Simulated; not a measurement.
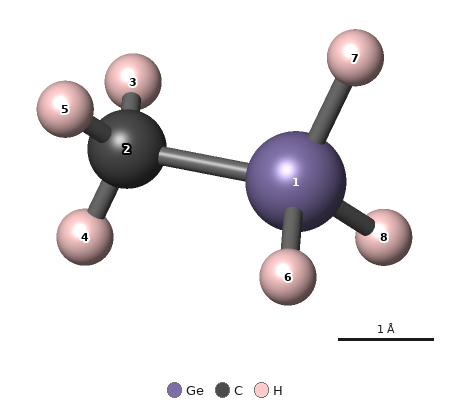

*The structure as given in the input (ball-and-stick view, seen at a tilt; atoms are numbered from 1 in the order of the input). Sticks mark near contacts.*

Bond lengths as drawn: C–Ge 1.95 Å, C–H 1.09 Å and Ge–H 1.54 Å.

**Molecular dynamics, with input and output: CH6Ge (part 1 of 2)**

- system: CH6Ge
- method: RKS PBE0-D4/def2-TZVP

It belongs to a series of runs on one base structure; here: dynamics from the start. Figures and captions count atoms from 1; the log counts them from 0 in places.

Input:
```yaml
crystal:
  periodic: [false, false, false]
  atoms:
    - { symbol: Ge, position_ang: [0.000291, 7.0e-06, 0.009025] }
    - { symbol: C, position_ang: [9.5e-05, 4.0e-06, 1.961794] }
    - { symbol: H, position_ang: [-1.017892, -0.105299, 2.339324] }
    - { symbol: H, position_ang: [0.600186, -0.828894, 2.339588] }
    - { symbol: H, position_ang: [0.417796, 0.934204, 2.339549] }
    - { symbol: H, position_ang: [1.435923, 0.140903, -0.528605] }
    - { symbol: H, position_ang: [-0.839469, 1.172782, -0.528899] }
    - { symbol: H, position_ang: [-0.595329, -1.313708, -0.528876] }
basis:
  gaussian: { orbitals: def2-TZVP }
hamiltonian:
  xc: pbe0
  dispersion: d4
md:
  timestep: 1.0
  n_steps: 150
  ensemble: nvt_nose_hoover
  temperature: 2000.0
  initial_velocities: maxwell_boltzmann
  seed: 553212
  nose_hoover: { tau: 50.0, chain_length: 3 }
```

Run on 2 threads of Intel Xeon (Granite Rapids), 32 GiB of memory available, shared host.

Command:
```bash
dft run input.yaml --threads 2 --pin off --max-ram 3072MiB --backend cpu --events-out ev --progress --plain --runs-dir out
```

Output:
```
Engine: dft, x86_64-unknown-linux-gnu
Functional definition: PBE0
  parameter a = 0.25
  parameter kappa = 0.804
  parameter beta = 0.06672455060314922
  exchange = (1 - a)*pbe_x(kappa = kappa, mu = beta*pi^2/3) + a*exact_x
  correlation = pbe_c(beta = beta)
845 factors; their error is unknown
mean field evaluation 1: about -57639.5613 eV, gradient 4.9e1 eV
mean field evaluation 2: about -57637.0216 eV, gradient 5.5e1 eV
mean field evaluation 4: about -57644.5342 eV, gradient 8.3e-1 eV
mean field evaluation 8: about -57644.8004 eV, gradient 3.2e-2 eV
mean field -57644.80041202 eV, -2118.4073420927 hartree, gradient 4.0e-5 eV, S^2 0.000000; 0 other end points of the search recorded, 0 dependent functions left out
the calculation of the forces begins
reference -57644.80044024 eV, -2118.4073431296 hartree; 22, 22 occupied and 93, 93 virtual orbitals, 845 factors
md step     0: t =     0.00 fs  T =  2000.0 K  F+E_penalty+E_count = -57644.88538189 eV  E_kin = 1.551120 eV  conserved = -57643.33426190 eV  (23 SCF iters)
these checks for a lower state are left out or cut short: starts, cluster_reference, orbital_swaps, neighbouring_geometries, increment
845 factors; their error is unknown
mean field evaluation 16: about -57644.3515 eV, gradient 5.7e-2 eV
mean field -57644.61713549 eV, -2118.4006068046 hartree, gradient 6.5e-6 eV, S^2 0.000000; 0 other end points of the search recorded, 0 dependent functions left out
the calculation of the forces begins
reference -57644.61716319 eV, -2118.4006078223 hartree; 22, 22 occupied and 93, 93 virtual orbitals, 845 factors
md step     1: t =     1.00 fs  T =  1774.0 K  F+E_penalty+E_count = -57644.70223186 eV  E_kin = 1.375807 eV  conserved = -57643.32644091 eV  (28 SCF iters, 5 dispersion substeps)
[... from here on the SCF iterations and repeated set-up lines of each step are left out, up to the last step ...]
md step     2: t =     2.00 fs  T =  1311.1 K  F+E_penalty+E_count = -57644.31547733 eV  E_kin = 1.016848 eV  conserved = -57643.29877282 eV  (26 SCF iters, 5 dispersion substeps)
md step     3: t =     3.00 fs  T =  1076.3 K  F+E_penalty+E_count = -57644.12515240 eV  E_kin = 0.834702 eV  conserved = -57643.29093590 eV  (26 SCF iters, 5 dispersion substeps)
md step     4: t =     4.00 fs  T =  1213.2 K  F+E_penalty+E_count = -57644.25054852 eV  E_kin = 0.940925 eV  conserved = -57643.31076178 eV  (28 SCF iters, 5 dispersion substeps)
md step     5: t =     5.00 fs  T =  1409.1 K  F+E_penalty+E_count = -57644.41566011 eV  E_kin = 1.092815 eV  conserved = -57643.32504890 eV  (28 SCF iters, 5 dispersion substeps)
md step     6: t =     6.00 fs  T =  1385.1 K  F+E_penalty+E_count = -57644.39202079 eV  E_kin = 1.074227 eV  conserved = -57643.32139759 eV  (28 SCF iters, 5 dispersion substeps)
md step     7: t =     7.00 fs  T =  1161.8 K  F+E_penalty+E_count = -57644.20626875 eV  E_kin = 0.901018 eV  conserved = -57643.31038009 eV  (27 SCF iters, 5 dispersion substeps)
md step     8: t =     8.00 fs  T =   918.0 K  F+E_penalty+E_count = -57644.00816755 eV  E_kin = 0.711942 eV  conserved = -57643.30287271 eV  (27 SCF iters, 5 dispersion substeps)
md step     9: t =     9.00 fs  T =   785.8 K  F+E_penalty+E_count = -57643.90459509 eV  E_kin = 0.609410 eV  conserved = -57643.30336312 eV  (27 SCF iters, 5 dispersion substeps)
md step    10: t =    10.00 fs  T =   751.9 K  F+E_penalty+E_count = -57643.88424297 eV  E_kin = 0.583121 eV  conserved = -57643.31097877 eV  (28 SCF iters, 5 dispersion substeps)
md step    11: t =    11.00 fs  T =   683.9 K  F+E_penalty+E_count = -57643.83582694 eV  E_kin = 0.530417 eV  conserved = -57643.31711693 eV  (28 SCF iters, 5 dispersion substeps)
md step    12: t =    12.00 fs  T =   508.2 K  F+E_penalty+E_count = -57643.68845753 eV  E_kin = 0.394142 eV  conserved = -57643.30780561 eV  (27 SCF iters, 5 dispersion substeps)
md step    13: t =    13.00 fs  T =   408.4 K  F+E_penalty+E_count = -57643.59392488 eV  E_kin = 0.316719 eV  conserved = -57643.29228479 eV  (27 SCF iters, 5 dispersion substeps)
md step    14: t =    14.00 fs  T =   613.8 K  F+E_penalty+E_count = -57643.76152379 eV  E_kin = 0.476055 eV  conserved = -57643.30259549 eV  (27 SCF iters, 5 dispersion substeps)
md step    15: t =    15.00 fs  T =   961.2 K  F+E_penalty+E_count = -57644.04833466 eV  E_kin = 0.745432 eV  conserved = -57643.32353420 eV  (28 SCF iters, 5 dispersion substeps)
md step    16: t =    16.00 fs  T =  1089.5 K  F+E_penalty+E_count = -57644.14714192 eV  E_kin = 0.844993 eV  conserved = -57643.32769223 eV  (24 SCF iters, 5 dispersion substeps)
md step    17: t =    17.00 fs  T =   888.8 K  F+E_penalty+E_count = -57643.97736864 eV  E_kin = 0.689316 eV  conserved = -57643.31864277 eV  (28 SCF iters, 5 dispersion substeps)
md step    18: t =    18.00 fs  T =   531.4 K  F+E_penalty+E_count = -57643.68095759 eV  E_kin = 0.412138 eV  conserved = -57643.30329306 eV  (28 SCF iters, 5 dispersion substeps)
md step    19: t =    19.00 fs  T =   324.1 K  F+E_penalty+E_count = -57643.50458333 eV  E_kin = 0.251398 eV  conserved = -57643.29020432 eV  (28 SCF iters, 5 dispersion substeps)
md step    20: t =    20.00 fs  T =   495.5 K  F+E_penalty+E_count = -57643.64051011 eV  E_kin = 0.384324 eV  conserved = -57643.29588980 eV  (28 SCF iters, 5 dispersion substeps)
md step    21: t =    21.00 fs  T =   936.7 K  F+E_penalty+E_count = -57643.99996225 eV  E_kin = 0.726473 eV  conserved = -57643.31824533 eV  (28 SCF iters, 5 dispersion substeps)
md step    22: t =    22.00 fs  T =  1258.5 K  F+E_penalty+E_count = -57644.25480158 eV  E_kin = 0.976015 eV  conserved = -57643.33168547 eV  (28 SCF iters, 5 dispersion substeps)
md step    23: t =    23.00 fs  T =  1222.8 K  F+E_penalty+E_count = -57644.20490743 eV  E_kin = 0.948359 eV  conserved = -57643.31900365 eV  (27 SCF iters, 5 dispersion substeps)
md step    24: t =    24.00 fs  T =  1022.3 K  F+E_penalty+E_count = -57644.02046281 eV  E_kin = 0.792856 eV  conserved = -57643.29904185 eV  (27 SCF iters, 5 dispersion substeps)
md step    25: t =    25.00 fs  T =   957.3 K  F+E_penalty+E_count = -57643.96658717 eV  E_kin = 0.742406 eV  conserved = -57643.30388665 eV  (27 SCF iters, 5 dispersion substeps)
md step    26: t =    26.00 fs  T =   979.6 K  F+E_penalty+E_count = -57643.98662830 eV  E_kin = 0.759726 eV  conserved = -57643.31506796 eV  (28 SCF iters, 5 dispersion substeps)
md step    27: t =    27.00 fs  T =   907.3 K  F+E_penalty+E_count = -57643.91760797 eV  E_kin = 0.703653 eV  conserved = -57643.31071593 eV  (28 SCF iters, 5 dispersion substeps)
md step    28: t =    28.00 fs  T =   780.9 K  F+E_penalty+E_count = -57643.80092216 eV  E_kin = 0.605643 eV  conserved = -57643.30006633 eV  (28 SCF iters, 5 dispersion substeps)
md step    29: t =    29.00 fs  T =   781.5 K  F+E_penalty+E_count = -57643.78766014 eV  E_kin = 0.606068 eV  conserved = -57643.29415090 eV  (28 SCF iters, 5 dispersion substeps)
md step    30: t =    30.00 fs  T =  1024.9 K  F+E_penalty+E_count = -57643.96948710 eV  E_kin = 0.794846 eV  conserved = -57643.29657967 eV  (27 SCF iters, 5 dispersion substeps)
md step    31: t =    31.00 fs  T =  1464.4 K  F+E_penalty+E_count = -57644.30821058 eV  E_kin = 1.135755 eV  conserved = -57643.30775848 eV  (27 SCF iters, 5 dispersion substeps)
md step    32: t =    32.00 fs  T =  1881.6 K  F+E_penalty+E_count = -57644.62956814 eV  E_kin = 1.459326 eV  conserved = -57643.32387380 eV  (28 SCF iters, 5 dispersion substeps)
md step    33: t =    33.00 fs  T =  1990.5 K  F+E_penalty+E_count = -57644.69916564 eV  E_kin = 1.543775 eV  conserved = -57643.33042645 eV  (28 SCF iters, 5 dispersion substeps)
md step    34: t =    34.00 fs  T =  1721.3 K  F+E_penalty+E_count = -57644.44991312 eV  E_kin = 1.334939 eV  conserved = -57643.31065210 eV  (24 SCF iters, 5 dispersion substeps)
md step    35: t =    35.00 fs  T =  1432.4 K  F+E_penalty+E_count = -57644.18401644 eV  E_kin = 1.110878 eV  conserved = -57643.28655644 eV  (26 SCF iters, 5 dispersion substeps)
md step    36: t =    36.00 fs  T =  1505.5 K  F+E_penalty+E_count = -57644.23460535 eV  E_kin = 1.167602 eV  conserved = -57643.29724052 eV  (27 SCF iters, 5 dispersion substeps)
md step    37: t =    37.00 fs  T =  1791.0 K  F+E_penalty+E_count = -57644.45985289 eV  E_kin = 1.389007 eV  conserved = -57643.32024734 eV  (28 SCF iters, 5 dispersion substeps)
md step    38: t =    38.00 fs  T =  1890.4 K  F+E_penalty+E_count = -57644.51884965 eV  E_kin = 1.466106 eV  conserved = -57643.32372603 eV  (27 SCF iters, 5 dispersion substeps)
md step    39: t =    39.00 fs  T =  1684.6 K  F+E_penalty+E_count = -57644.32644608 eV  E_kin = 1.306534 eV  conserved = -57643.31197217 eV  (27 SCF iters, 5 dispersion substeps)
md step    40: t =    40.00 fs  T =  1345.2 K  F+E_penalty+E_count = -57644.03308362 eV  E_kin = 1.043273 eV  conserved = -57643.29990583 eV  (27 SCF iters, 5 dispersion substeps)
md step    41: t =    41.00 fs  T =  1084.2 K  F+E_penalty+E_count = -57643.81160842 eV  E_kin = 0.840829 eV  conserved = -57643.29558033 eV  (27 SCF iters, 5 dispersion substeps)
md step    42: t =    42.00 fs  T =   981.3 K  F+E_penalty+E_count = -57643.72415090 eV  E_kin = 0.761064 eV  conserved = -57643.30067255 eV  (27 SCF iters, 5 dispersion substeps)
md step    43: t =    43.00 fs  T =   943.0 K  F+E_penalty+E_count = -57643.69212311 eV  E_kin = 0.731351 eV  conserved = -57643.31055776 eV  (27 SCF iters, 5 dispersion substeps)
md step    44: t =    44.00 fs  T =   811.5 K  F+E_penalty+E_count = -57643.57877156 eV  E_kin = 0.629336 eV  conserved = -57643.31061193 eV  (28 SCF iters, 5 dispersion substeps)
md step    45: t =    45.00 fs  T =   626.8 K  F+E_penalty+E_count = -57643.40767234 eV  E_kin = 0.486116 eV  conserved = -57643.29230752 eV  (26 SCF iters, 5 dispersion substeps)
md step    46: t =    46.00 fs  T =   682.8 K  F+E_penalty+E_count = -57643.43788328 eV  E_kin = 0.529584 eV  conserved = -57643.28801216 eV  (26 SCF iters, 5 dispersion substeps)
md step    47: t =    47.00 fs  T =  1031.4 K  F+E_penalty+E_count = -57643.72039759 eV  E_kin = 0.799917 eV  conserved = -57643.31220473 eV  (27 SCF iters, 5 dispersion substeps)
md step    48: t =    48.00 fs  T =  1287.3 K  F+E_penalty+E_count = -57643.91661808 eV  E_kin = 0.998365 eV  conserved = -57643.32647362 eV  (28 SCF iters, 5 dispersion substeps)
md step    49: t =    49.00 fs  T =  1156.1 K  F+E_penalty+E_count = -57643.79216994 eV  E_kin = 0.896652 eV  conserved = -57643.32128736 eV  (28 SCF iters, 5 dispersion substeps)
md step    50: t =    50.00 fs  T =   707.0 K  F+E_penalty+E_count = -57643.41440056 eV  E_kin = 0.548306 eV  conserved = -57643.30538749 eV  (28 SCF iters, 5 dispersion substeps)
md step    51: t =    51.00 fs  T =   269.3 K  F+E_penalty+E_count = -57643.04618493 eV  E_kin = 0.208858 eV  conserved = -57643.28382650 eV  (28 SCF iters, 5 dispersion substeps)
md step    52: t =    52.00 fs  T =   249.8 K  F+E_penalty+E_count = -57643.02040346 eV  E_kin = 0.193707 eV  conserved = -57643.27711864 eV  (24 SCF iters, 5 dispersion substeps)
md step    53: t =    53.00 fs  T =   748.5 K  F+E_penalty+E_count = -57643.42473202 eV  E_kin = 0.580468 eV  conserved = -57643.30238986 eV  (28 SCF iters, 5 dispersion substeps)
md step    54: t =    54.00 fs  T =  1332.8 K  F+E_penalty+E_count = -57643.89026267 eV  E_kin = 1.033647 eV  conserved = -57643.33095689 eV  (29 SCF iters, 5 dispersion substeps)
md step    55: t =    55.00 fs  T =  1496.5 K  F+E_penalty+E_count = -57643.99111173 eV  E_kin = 1.160621 eV  conserved = -57643.32684931 eV  (28 SCF iters, 5 dispersion substeps)
md step    56: t =    56.00 fs  T =  1281.9 K  F+E_penalty+E_count = -57643.77126997 eV  E_kin = 0.994208 eV  conserved = -57643.29490905 eV  (27 SCF iters, 5 dispersion substeps)
md step    57: t =    57.00 fs  T =  1160.9 K  F+E_penalty+E_count = -57643.65261044 eV  E_kin = 0.900338 eV  conserved = -57643.28890198 eV  (26 SCF iters, 5 dispersion substeps)
md step    58: t =    58.00 fs  T =  1248.9 K  F+E_penalty+E_count = -57643.72204367 eV  E_kin = 0.968600 eV  conserved = -57643.30849718 eV  (28 SCF iters, 5 dispersion substeps)
md step    59: t =    59.00 fs  T =  1254.6 K  F+E_penalty+E_count = -57643.70810149 eV  E_kin = 0.973013 eV  conserved = -57643.30913474 eV  (28 SCF iters, 5 dispersion substeps)
md step    60: t =    60.00 fs  T =  1106.1 K  F+E_penalty+E_count = -57643.56148097 eV  E_kin = 0.857878 eV  conserved = -57643.29539874 eV  (27 SCF iters, 5 dispersion substeps)
md step    61: t =    61.00 fs  T =  1013.2 K  F+E_penalty+E_count = -57643.46302850 eV  E_kin = 0.785767 eV  conserved = -57643.28485244 eV  (27 SCF iters, 5 dispersion substeps)
md step    62: t =    62.00 fs  T =  1177.0 K  F+E_penalty+E_count = -57643.57241381 eV  E_kin = 0.912868 eV  conserved = -57643.28330268 eV  (27 SCF iters, 5 dispersion substeps)
md step    63: t =    63.00 fs  T =  1636.7 K  F+E_penalty+E_count = -57643.91659576 eV  E_kin = 1.269367 eV  conserved = -57643.29144550 eV  (27 SCF iters, 5 dispersion substeps)
md step    64: t =    64.00 fs  T =  2230.5 K  F+E_penalty+E_count = -57644.36685325 eV  E_kin = 1.729897 eV  conserved = -57643.30859386 eV  (28 SCF iters, 5 dispersion substeps)
md step    65: t =    65.00 fs  T =  2630.2 K  F+E_penalty+E_count = -57644.66045965 eV  E_kin = 2.039868 eV  conserved = -57643.32540909 eV  (27 SCF iters, 5 dispersion substeps)
md step    66: t =    66.00 fs  T =  2569.0 K  F+E_penalty+E_count = -57644.57132463 eV  E_kin = 1.992412 eV  conserved = -57643.31757745 eV  (28 SCF iters, 5 dispersion substeps)
md step    67: t =    67.00 fs  T =  2229.8 K  F+E_penalty+E_count = -57644.24685706 eV  E_kin = 1.729345 eV  conserved = -57643.28591727 eV  (27 SCF iters, 5 dispersion substeps)
md step    68: t =    68.00 fs  T =  2109.8 K  F+E_penalty+E_count = -57644.12592136 eV  E_kin = 1.636251 eV  conserved = -57643.28377005 eV  (26 SCF iters, 5 dispersion substeps)
md step    69: t =    69.00 fs  T =  2272.5 K  F+E_penalty+E_count = -57644.24969605 eV  E_kin = 1.762429 eV  conserved = -57643.30618690 eV  (27 SCF iters, 5 dispersion substeps)
md step    70: t =    70.00 fs  T =  2346.5 K  F+E_penalty+E_count = -57644.29205373 eV  E_kin = 1.819881 eV  conserved = -57643.31603709 eV  (24 SCF iters, 5 dispersion substeps)
md step    71: t =    71.00 fs  T =  2111.3 K  F+E_penalty+E_count = -57644.07844011 eV  E_kin = 1.637414 eV  conserved = -57643.30780032 eV  (27 SCF iters, 5 dispersion substeps)
md step    72: t =    72.00 fs  T =  1672.3 K  F+E_penalty+E_count = -57643.70455710 eV  E_kin = 1.296942 eV  conserved = -57643.29299070 eV  (27 SCF iters, 5 dispersion substeps)
md step    73: t =    73.00 fs  T =  1279.0 K  F+E_penalty+E_count = -57643.37599961 eV  E_kin = 0.991956 eV  conserved = -57643.28345966 eV  (28 SCF iters, 5 dispersion substeps)
md step    74: t =    74.00 fs  T =  1102.1 K  F+E_penalty+E_count = -57643.22878005 eV  E_kin = 0.854741 eV  conserved = -57643.28454141 eV  (29 SCF iters, 5 dispersion substeps)
md step    75: t =    75.00 fs  T =  1113.9 K  F+E_penalty+E_count = -57643.23942357 eV  E_kin = 0.863904 eV  conserved = -57643.29618276 eV  (27 SCF iters, 5 dispersion substeps)
md step    76: t =    76.00 fs  T =  1101.8 K  F+E_penalty+E_count = -57643.23204774 eV  E_kin = 0.854508 eV  conserved = -57643.30821873 eV  (29 SCF iters, 5 dispersion substeps)
md step    77: t =    77.00 fs  T =   902.7 K  F+E_penalty+E_count = -57643.05706970 eV  E_kin = 0.700073 eV  conserved = -57643.29662412 eV  (28 SCF iters, 5 dispersion substeps)
md step    78: t =    78.00 fs  T =   759.9 K  F+E_penalty+E_count = -57642.91177158 eV  E_kin = 0.589375 eV  conserved = -57643.26939262 eV  (27 SCF iters, 5 dispersion substeps)
md step    79: t =    79.00 fs  T =  1066.1 K  F+E_penalty+E_count = -57643.15595405 eV  E_kin = 0.826809 eV  conserved = -57643.28419373 eV  (27 SCF iters, 5 dispersion substeps)
md step    80: t =    80.00 fs  T =  1608.3 K  F+E_penalty+E_count = -57643.59524239 eV  E_kin = 1.247363 eV  conserved = -57643.31455588 eV  (28 SCF iters, 5 dispersion substeps)
md step    81: t =    81.00 fs  T =  1870.8 K  F+E_penalty+E_count = -57643.78582573 eV  E_kin = 1.450881 eV  conserved = -57643.31631268 eV  (28 SCF iters, 5 dispersion substeps)
md step    82: t =    82.00 fs  T =  1738.8 K  F+E_penalty+E_count = -57643.65602454 eV  E_kin = 1.348572 eV  conserved = -57643.30350607 eV  (27 SCF iters, 5 dispersion substeps)
md step    83: t =    83.00 fs  T =  1429.5 K  F+E_penalty+E_count = -57643.39077345 eV  E_kin = 1.108686 eV  conserved = -57643.29060592 eV  (27 SCF iters, 5 dispersion substeps)
md step    84: t =    84.00 fs  T =  1217.5 K  F+E_penalty+E_count = -57643.20591498 eV  E_kin = 0.944272 eV  conserved = -57643.28034219 eV  (27 SCF iters, 5 dispersion substeps)
md step    85: t =    85.00 fs  T =  1315.2 K  F+E_penalty+E_count = -57643.27076339 eV  E_kin = 1.020052 eV  conserved = -57643.27900863 eV  (28 SCF iters, 5 dispersion substeps)
md step    86: t =    86.00 fs  T =  1717.1 K  F+E_penalty+E_count = -57643.59189929 eV  E_kin = 1.331688 eV  conserved = -57643.29979586 eV  (28 SCF iters, 5 dispersion substeps)
md step    87: t =    87.00 fs  T =  2050.4 K  F+E_penalty+E_count = -57643.86195494 eV  E_kin = 1.590223 eV  conserved = -57643.32491398 eV  (28 SCF iters, 5 dispersion substeps)
md step    88: t =    88.00 fs  T =  1934.6 K  F+E_penalty+E_count = -57643.74477521 eV  E_kin = 1.500420 eV  conserved = -57643.31134442 eV  (24 SCF iters, 5 dispersion substeps)
md step    89: t =    89.00 fs  T =  1597.0 K  F+E_penalty+E_count = -57643.43710354 eV  E_kin = 1.238557 eV  conserved = -57643.27732885 eV  (27 SCF iters, 5 dispersion substeps)
md step    90: t =    90.00 fs  T =  1517.4 K  F+E_penalty+E_count = -57643.37604213 eV  E_kin = 1.176844 eV  conserved = -57643.28813004 eV  (26 SCF iters, 5 dispersion substeps)
md step    91: t =    91.00 fs  T =  1568.7 K  F+E_penalty+E_count = -57643.42686877 eV  E_kin = 1.216595 eV  conserved = -57643.30908467 eV  (27 SCF iters, 5 dispersion substeps)
md step    92: t =    92.00 fs  T =  1396.7 K  F+E_penalty+E_count = -57643.27594394 eV  E_kin = 1.083200 eV  conserved = -57643.30089195 eV  (27 SCF iters, 5 dispersion substeps)
md step    93: t =    93.00 fs  T =  1068.4 K  F+E_penalty+E_count = -57642.99584239 eV  E_kin = 0.828594 eV  conserved = -57643.28310070 eV  (27 SCF iters, 5 dispersion substeps)
md step    94: t =    94.00 fs  T =   887.8 K  F+E_penalty+E_count = -57642.83900097 eV  E_kin = 0.688579 eV  conserved = -57643.27243432 eV  (27 SCF iters, 5 dispersion substeps)
md step    95: t =    95.00 fs  T =  1066.8 K  F+E_penalty+E_count = -57642.97151808 eV  E_kin = 0.827398 eV  conserved = -57643.27238684 eV  (27 SCF iters, 5 dispersion substeps)
md step    96: t =    96.00 fs  T =  1609.3 K  F+E_penalty+E_count = -57643.39501467 eV  E_kin = 1.248075 eV  conserved = -57643.28382770 eV  (27 SCF iters, 5 dispersion substeps)
md step    97: t =    97.00 fs  T =  2288.2 K  F+E_penalty+E_count = -57643.93151175 eV  E_kin = 1.774667 eV  conserved = -57643.30607016 eV  (27 SCF iters, 5 dispersion substeps)
md step    98: t =    98.00 fs  T =  2698.3 K  F+E_penalty+E_count = -57644.25347790 eV  E_kin = 2.092713 eV  conserved = -57643.32506899 eV  (27 SCF iters, 5 dispersion substeps)
md step    99: t =    99.00 fs  T =  2575.6 K  F+E_penalty+E_count = -57644.12891047 eV  E_kin = 1.997534 eV  conserved = -57643.31063673 eV  (27 SCF iters, 5 dispersion substeps)
md step   100: t =   100.00 fs  T =  2231.8 K  F+E_penalty+E_count = -57643.81646896 eV  E_kin = 1.730874 eV  conserved = -57643.27767317 eV  (26 SCF iters, 5 dispersion substeps)
md step   101: t =   101.00 fs  T =  2193.7 K  F+E_penalty+E_count = -57643.78532825 eV  E_kin = 1.701385 eV  conserved = -57643.28727552 eV  (26 SCF iters, 5 dispersion substeps)
md step   102: t =   102.00 fs  T =  2405.1 K  F+E_penalty+E_count = -57643.95498389 eV  E_kin = 1.865285 eV  conserved = -57643.30422084 eV  (27 SCF iters, 5 dispersion substeps)
md step   103: t =   103.00 fs  T =  2559.0 K  F+E_penalty+E_count = -57644.06428219 eV  E_kin = 1.984647 eV  conserved = -57643.30559875 eV  (27 SCF iters, 5 dispersion substeps)
md step   104: t =   104.00 fs  T =  2538.7 K  F+E_penalty+E_count = -57644.03704000 eV  E_kin = 1.968934 eV  conserved = -57643.30509184 eV  (27 SCF iters, 5 dispersion substeps)
md step   105: t =   105.00 fs  T =  2343.1 K  F+E_penalty+E_count = -57643.86613873 eV  E_kin = 1.817183 eV  conserved = -57643.29584305 eV  (27 SCF iters, 5 dispersion substeps)
```

The PBE0-D4/def2-TZVP dynamics run behind this (8 atoms in its input) needed 2.3 min (wall time) on 2 threads of Intel Xeon 6975P-C (Granite Rapids). The machine was shared, and the program was a development build.
